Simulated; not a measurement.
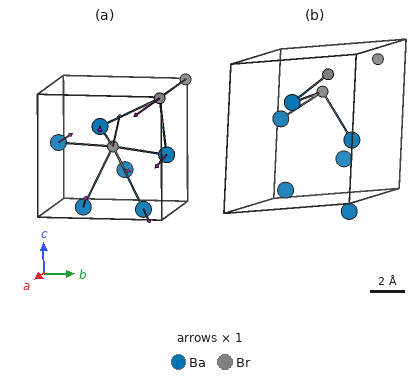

The structure of solid Ba3Br (built on the A15_223 type) (coarse preliminary run) before (left) and after (right) a relaxation, at one scale. The purple arrows give the displacements (the part carried along by the change of the cell is left out), at their true length.

A ball-and-stick model of the cell of the calculation, seen slightly off an axis.

Case: A15 type (Pm-3n, No. 223); cell x1, atoms moved at random (sigma 0.05 Å) and cell strained at random (1.5 %), then relaxed without symmetry.

Theory: DFT PBE, scalar-relativistic, plane waves, PAW. Settings: plane-wave cutoff 420 eV; k-point mesh 4 × 4 × 4; occupations gaussian; smearing width 0.1 eV; no spin polarisation; cell and atoms relaxed; force threshold 0.015 eV/Å; at most 120 steps.

Q: Summarise the run.

A: The run was cut off at its time limit before the relaxation converged, so the last structure is only a point on the way. The atom that moves furthest relative to the cell is a Br atom (2.10 Å along [2 −2 −1]). By element the largest moves are Br 2.10 Å, Ba 1.37 Å. Cell: a 7.396 → 6.918 Å (−6.5 %), b 7.580 → 7.505 Å (−1.0 %), c 7.442 → 9.071 Å (+21.9 %), α 89.3° → 82.8°, β 89.2° → 89.1°, γ 89.1° → 115.1°. Volume +1.1 %. Some distances before and after: Ba–Br 4.340 → 7.555 Å, Ba–Br 4.181 → 7.330 Å, Ba–Br 4.326 → 6.866 Å, Ba–Br 4.278 → 6.740 Å. Bond angles that change, for instance: Ba–Br–Ba 174.8° → 85.7°, Ba–Br–Ba 119.5° → 172.3°, Ba–Br–Ba 116.3° → 166.0°. The space group stays P1 (No. 1). Over 18 geometry steps the energy falls by 2.812 eV per cell of the calculation. The largest force component goes from 0.18 to 0.084 eV/Å. The pressure goes from 0.24 to 0.04 GPa.

The PBE cell relaxation behind this (8 atoms in its input) was stopped at its time limit after 14 min of wall time on one thread of Intel Xeon 6975P-C (Granite Rapids), with a peak memory of 0.85 GiB. Command: `dft run input.yaml --threads 1 --pin off --max-ram 2560MiB --backend cpu --events-out ev --progress --plain --runs-dir out`. The host was shared, and the program was a development build.
